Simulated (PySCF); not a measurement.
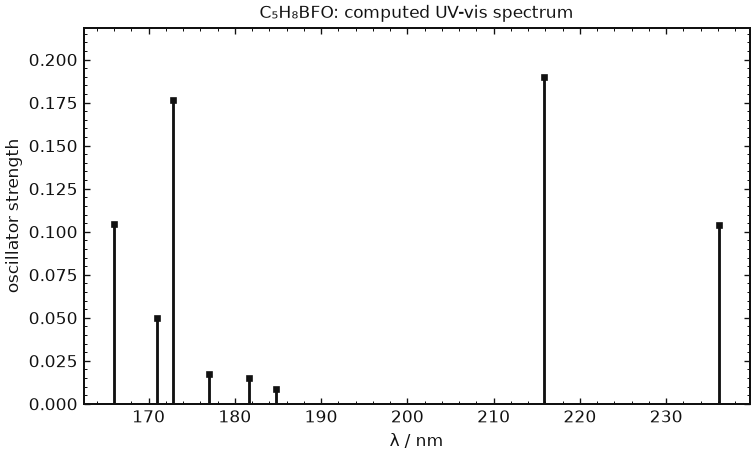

Computed absorption of C₅H₈BFO, SMILES C=CCBOC(=C)F. Vertical TDDFT excitations, PBE0/def2-SVPD, PySCF 2.14.0, at a GFN2-xTB geometry (no frequency check), gas phase. Only the first 8 singlet excitations are included.

**Which of the computed transitions is the brightest, and what character does the calculation give it?**

S2 at 5.74 eV (216 nm), f = 0.190, mainly HOMO−1 → LUMO (88 %).

**Does any vertical transition fall in the visible?**

No singlet lies below 3.1 eV (beyond 400 nm), so at this level no vertical transition falls in the visible.

**List the transitions behind the spectrum.**

```
state  E (eV)  λ (nm)      f          main character
   S1    5.25     236  0.104      HOMO → LUMO (87 %)
   S2    5.74     216  0.190    HOMO−1 → LUMO (88 %)
   S3    6.71     185  0.009    HOMO−2 → LUMO (90 %)
   S4    6.82     182  0.015    HOMO → LUMO+2 (62 %)
   S5    7.00     177  0.018  HOMO−1 → LUMO+2 (60 %)
   S6    7.17     173  0.177    HOMO → LUMO+1 (72 %)
   S7    7.25     171  0.050  HOMO−1 → LUMO+1 (82 %)
   S8    7.47     166  0.104    HOMO → LUMO+3 (57 %)
```

Note: states above the negative HOMO energy depend on the basis; the tight-binding geometry is rougher than a DFT one and adds to the error; one conformer of a flexible molecule; core orbitals are frozen in the response.

Cost: the TDDFT PBE0/def2-SVPD run behind this (16 atoms in its input) needed 65 s of wall time on one thread of Arm Neoverse V1, with a peak memory of 0.9 GiB. The host was shared, so the time is rough.
